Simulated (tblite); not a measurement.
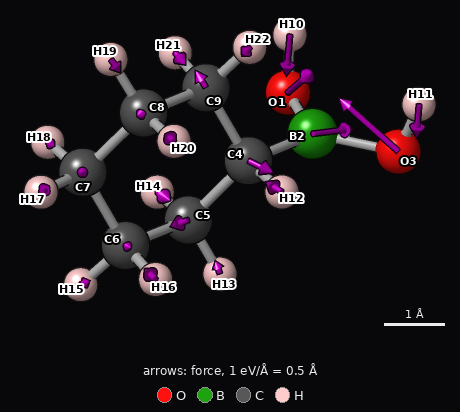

Starting geometry of C$_{6}$H$_{13}$BO$_{2}$ with the computed forces as purple arrows. A ball-and-stick model, seen at a tilt.

The calculation used GFN2-xTB geometry optimisation, gas phase (tblite). 

Is this structure relaxed? If not, where do the atoms go?

It isn't relaxed: the largest force vector, on O3, is 2.76 eV/Å. The final displacements follow the starting forces only in part (cosine between the two patterns 0.40). H10 moves most after the best rigid fit: 1.04 Å. By element the largest moves are H 1.04 Å, O 0.42 Å, B 0.23 Å, C 0.16 Å. Among the contacts that change: B2–O3 1.481 → 1.355 Å, O1–B2 1.455 → 1.355 Å, O1–H10 0.994 → 0.958 Å, C4–H12 1.128 → 1.095 Å. Among the angles between lasting bonds that change: B2–O3–H11 104.1° → 117.7°, B2–O1–H10 104.3° → 117.3°, O1–B2–O3 119.1° → 123.2°. Among other motions, torsion angles change about B2–O3 by about 90°, O1–B2 by about 90°. After 67 geometry steps the energy has fallen by 1.502 eV. The run took 0.83 s on 1 thread of Arm Neoverse N1, with other jobs on the host.
